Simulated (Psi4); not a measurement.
# CCSD/def2-SVPD run of Na2H2O2 ((NaOH)2 ring)

What is the energy change on altering one bond length of Na2H2O2 ((NaOH)2 ring) at CCSD/def2-SVPD? The job is set up through a Python script.

The results are computed with Psi4 1.11.

1 further run of the same task is left out (set aside as unsound or not needed).

## 1. The molecule

The species is Na2H2O2 (6 atoms), meant as a singlet with charge 0. Geometry: a GFN2-xTB relaxation, a rough one for these elements and not checked as a minimum.

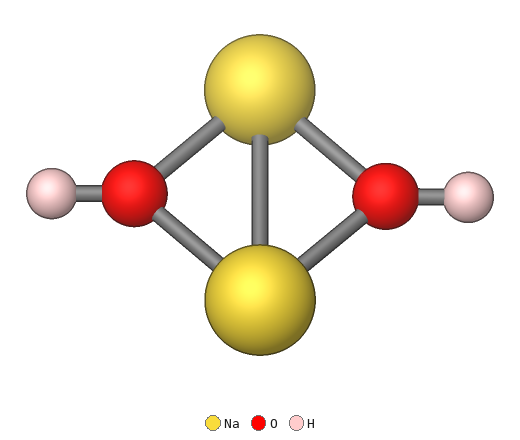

The structure, seen from a chosen angle (sodium yellow, oxygen red, hydrogen pink).

## 2. The energy at CCSD/def2-SVPD

h2na2o2.xyz reads:

```xyz
6
H2Na2O2
Na     0.665710    -0.962240    -0.754340
O      1.291060     0.517460     0.470170
Na    -0.667550     0.957950     0.760030
O     -1.290950    -0.520290    -0.465710
H      2.135000     0.876180     0.767190
H     -2.133270    -0.869070    -0.777330
```

calc.py reads:

```python
import psi4

psi4.set_memory(1600000000)
psi4.set_num_threads(1)
psi4.core.set_output_file('output.dat', False)

with open('h2na2o2.xyz') as f:
    atoms = ''.join(f.readlines()[2:])
molecule = psi4.geometry('0 1\n' + atoms + 'symmetry c1')

psi4.set_options({
    'basis': 'def2-SVPD',
    'puream': True,
    'e_convergence': 1e-09,
    'd_convergence': 1e-08,
    'scf_type': 'pk',
    'num_frozen_docc': 4,
})

E = psi4.energy("ccsd")
print(f'total energy {E:.8f} hartree = {E * 27.211386:.5f} eV')
for k, v in sorted(psi4.core.scalar_variables().items()):
    print(f'{k:45s} {v:18.10f}')
```

Command:

```
$ python calc.py
```

output.dat:

```text
[...]
  Running in c1 symmetry.
[...]
  Nuclear repulsion =  145.955098706503804
[...]
  Multiplicity = 1
[...]
  Nalpha       = 20
  Nbeta        = 20
[...]
    Number of basis functions: 98
[...]
   @RHF iter   1:  -474.09397123893609   -1.15123e+00   9.69051e-03 ADIIS/DIIS
[...]
   @RHF iter  11:  -474.47378975199615   -2.38742e-12   3.58823e-09 DIIS
[...]
    Orbital Energies [Eh]
    ---------------------
    Doubly Occupied:
       1A    -40.372656     2A    -40.372441     3A    -20.425039
       4A    -20.425016     5A     -2.707210     6A     -2.706769
       7A     -1.437617     8A     -1.433406     9A     -1.432089
      10A     -1.431536    11A     -1.430273    12A     -1.430224
      13A     -1.145568    14A     -1.140902    15A     -0.540981
      16A     -0.513179    17A     -0.391297    18A     -0.382313
      19A     -0.379560    20A     -0.368598
[...]
  @RHF Final Energy:  -474.47378975199615
   => Energetics <=
    Nuclear Repulsion Energy =            145.9550987065038044
    One-Electron Energy =                -959.9244323247658031
    Two-Electron Energy =                 339.4955438662658480
    Total Energy =                       -474.4737897519961507
[...]
 Multipole Moments:
 ------------------------------------------------------------------------------------
     Multipole            Electronic (a.u.)      Nuclear  (a.u.)        Total (a.u.)
 ------------------------------------------------------------------------------------
 L = 1.  Multiply by 2.5417464519 to convert [e a0] to [Debye]
 Dipole X            :         -0.0058631            0.0033500           -0.0025131
 Dipole Y            :         -0.0076190            0.0106880            0.0030690
 Dipole Z            :          0.0085098           -0.0148397           -0.0063299
 Magnitude           :                                                    0.0074701
[...]
      * MP2 total energy                      = -474.934356003804567
[...]
      * CCSD total energy                     = -474.939410084201256
```

The script printed:

```text
total energy -474.93941008 hartree = -12923.75961 eV
CC D1 DIAGNOSTIC                                    0.0410551004
CC D2 DIAGNOSTIC                                    0.1295558405
CC NEW D1 DIAGNOSTIC                                0.0410551004
CC T1 DIAGNOSTIC                                    0.0139637125
CCSD CORRELATION ENERGY                            -0.4656203322
CCSD DOUBLES ENERGY                                -0.4656203322
CCSD ITERATIONS                                    17.0000000000
CCSD OPPOSITE-SPIN CORRELATION ENERGY              -0.3590161804
CCSD SAME-SPIN CORRELATION ENERGY                  -0.1066041518
CCSD SINGLES ENERGY                                 0.0000000000
CCSD TOTAL ENERGY                                -474.9394100842
CURRENT CORRELATION ENERGY                         -0.4656203322
CURRENT ENERGY                                   -474.9394100842
CURRENT REFERENCE ENERGY                         -474.4737897520
DD SOLVATION ENERGY                                 0.0000000000
HF KINETIC ENERGY                                 473.8171961432
HF POTENTIAL ENERGY                              -948.2909858952
HF TOTAL ENERGY                                  -474.4737897520
HF VIRIAL RATIO                                     2.0013857530
MP2 CORRELATION ENERGY                             -0.4605662518
MP2 DOUBLES ENERGY                                 -0.4605662518
MP2 OPPOSITE-SPIN CORRELATION ENERGY               -0.3368831353
MP2 SAME-SPIN CORRELATION ENERGY                   -0.1236831165
MP2 SINGLES ENERGY                                 -0.0000000000
MP2 TOTAL ENERGY                                 -474.9343560038
NUCLEAR REPULSION ENERGY                          145.9550987065
ONE-ELECTRON ENERGY                              -959.9244323248
PCM POLARIZATION ENERGY                             0.0000000000
PE ENERGY                                           0.0000000000
SCF ITERATION ENERGY                             -474.4737897520
SCF ITERATIONS                                     11.0000000000
SCF TOTAL ENERGY                                 -474.4737897520
TWO-ELECTRON ENERGY                               339.4955438663
```

Wall time 60 s (1 thread of Intel Xeon Platinum 8488C (Sapphire Rapids), shared host); peak memory 0.77 GiB.

## 3. The distorted shape at the same level

run.py reads:

```python
import psi4

psi4.set_memory('1600 MB')
psi4.set_num_threads(1)
psi4.core.set_output_file('h2na2o2.out', False)

m = psi4.geometry("""
Na     1.086877    -0.787847    -0.598527
O      1.712227     0.691853     0.625983
Na    -0.246383     1.132343     0.915843
O     -0.869783    -0.345897    -0.309897
H      2.556167     1.050573     0.923003
H     -2.133270    -0.869070    -0.777330
symmetry c1
""")

psi4.set_options({
    'puream': True,
    'e_convergence': 1e-09,
    'd_convergence': 1e-08,
    'scf_type': 'pk',
    'num_frozen_docc': 4,
})

energy_value = psi4.energy("ccsd/def2-SVPD", molecule=m)
print(f'total energy {energy_value:.8f} hartree = {energy_value * 27.211386:.5f} eV')
```

Command:

```
$ python run.py
```

h2na2o2.out:

```text
[...]
  Running in c1 symmetry.
[...]
  Nuclear repulsion =  143.811654786791763
[...]
  Multiplicity = 1
[...]
  Nalpha       = 20
  Nbeta        = 20
[...]
    Number of basis functions: 98
[...]
   @RHF iter   1:  -473.87234035666461   -1.19687e+00   1.03354e-02 DIIS/ADIIS
[...]
   @RHF iter  12:  -474.36193960612957   -4.60432e-12   4.86512e-09 DIIS
[...]
    Orbital Energies [Eh]
    ---------------------
    Doubly Occupied:
       1A    -40.382166     2A    -40.381700     3A    -20.472388
       4A    -20.429944     5A     -2.715749     6A     -2.715182
       7A     -1.446504     8A     -1.441587     9A     -1.440519
      10A     -1.439865    11A     -1.439253    12A     -1.438444
      13A     -1.148349    14A     -1.085174    15A     -0.534071
      16A     -0.412503    17A     -0.398765    18A     -0.388980
      19A     -0.387002    20A     -0.375197
[...]
  @RHF Final Energy:  -474.36193960612957
   => Energetics <=
    Nuclear Repulsion Energy =            143.8116547867917632
    One-Electron Energy =                -955.4005074104572941
    Two-Electron Energy =                 337.2269130175359351
    Total Energy =                       -474.3619396061295674
[...]
 Multipole Moments:
 ------------------------------------------------------------------------------------
     Multipole            Electronic (a.u.)      Nuclear  (a.u.)        Total (a.u.)
 ------------------------------------------------------------------------------------
 L = 1.  Multiply by 2.5417464519 to convert [e a0] to [Debye]
 Dipole X            :          0.5417904           -0.3914061            0.1503843
 Dipole Y            :          0.2190055           -0.1527690            0.0662365
 Dipole Z            :          0.2110556           -0.1608819            0.0501737
 Magnitude           :                                                    0.1718142
[...]
      * MP2 total energy                      = -474.841758639514524
[...]
      * CCSD total energy                     = -474.849094356404350
```

On the terminal:

```text
total energy -474.84909436 hartree = -12921.30200 eV
```

It took 77 s on 1 thread of Intel Xeon Platinum 8488C (Sapphire Rapids), shared host; peak memory 0.77 GiB.

## 4. Outcome

Level: CCSD/def2-SVPD, 4 core orbitals frozen.

| quantity | value |
| --- | --- |
| first shape: total energy | -474.93941 Eh |
| first shape: HOMO energy (Hartree–Fock orbitals) | -10.03 eV |
| first shape: LUMO energy (Hartree–Fock orbitals) | 0.62 eV |
| first shape: HOMO–LUMO gap (Hartree–Fock orbitals) | 10.65 eV |
| first shape: correlation energy (4 core orbitals frozen) | -465.6 mEh |
| first shape: T1 diagnostic | 0.014 |
| distorted shape: total energy | -474.84909 Eh |
| distorted shape: HOMO energy (Hartree–Fock orbitals) | -10.21 eV |
| distorted shape: LUMO energy (Hartree–Fock orbitals) | 0.61 eV |
| distorted shape: HOMO–LUMO gap (Hartree–Fock orbitals) | 10.82 eV |
| distorted shape: correlation energy (4 core orbitals frozen) | -487.2 mEh |
| distorted shape: T1 diagnostic | 0.017 |
| energy change with the O4–H6 bond stretched from 0.963 to 1.445 Å | 2.458 eV |

With the O4–H6 bond stretched from 0.963 to 1.445 Å the energy rises by 2.46 eV (237 kJ/mol). The first shape isn't relaxed at this level, so the change isn't measured from a minimum.
